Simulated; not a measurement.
Consider CH₅NOSi.

```xyz
9

H    -0.7113   -0.1544   -2.3686
N    -0.2892   -0.3882   -1.4828
C    -0.4064    0.4782   -0.4490
Si    0.4020    0.0225    1.2352
O    -1.0018    1.5347   -0.5386
H     0.2060   -1.2560   -1.3900
H     1.3860    1.0811    1.5614
H    -0.6742   -0.0186    2.2528
H     1.0890   -1.2992    1.1796
```

The reactant side of a reaction path; geometry: PBE0-D4/def2-TZVP.

Method: RKS PBE0-D4/def2-TZVPP.

### What will maps of the electron density and electron localisation function show?

C–O (1.22 Å): ρ is about 3.3 e/Å³ halfway; the ELF peaks at about 0.85 between the atoms; a multiple bond.
C–N (1.35 Å): ρ is about 2.4 e/Å³ halfway; the ELF peaks at about 0.90 between the atoms, as expected for a covalent bond.
C–Si (1.92 Å): ρ is about 0.92 e/Å³ halfway; the ELF peaks at about 1 between the atoms (localised, covalent bonding).
N–H (1.00 Å): ρ at the midpoint is about 3 e/Å³; the ELF climbs to about 1 towards the hydrogen, as it does in any bond to H (an ordinary covalent bond to hydrogen).

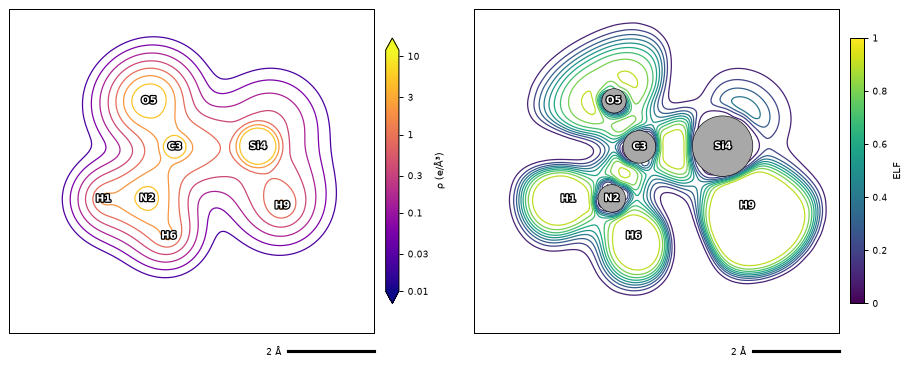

Computed electron density and electron localisation function on the plane of atoms Si4, C3 and O5, in this order. Grey discs cover the atomic cores in the ELF map. 

The PBE0-D4/def2-TZVPP run behind this (9 atoms in its input) took 1.5 s of wall time on 4 threads of Arm Neoverse V2. Command: `dft run in.yaml --threads 4 --pin off --events-out ev --progress --plain --max-ram 9574MiB`. The host was shared with other jobs. The program was a development build.
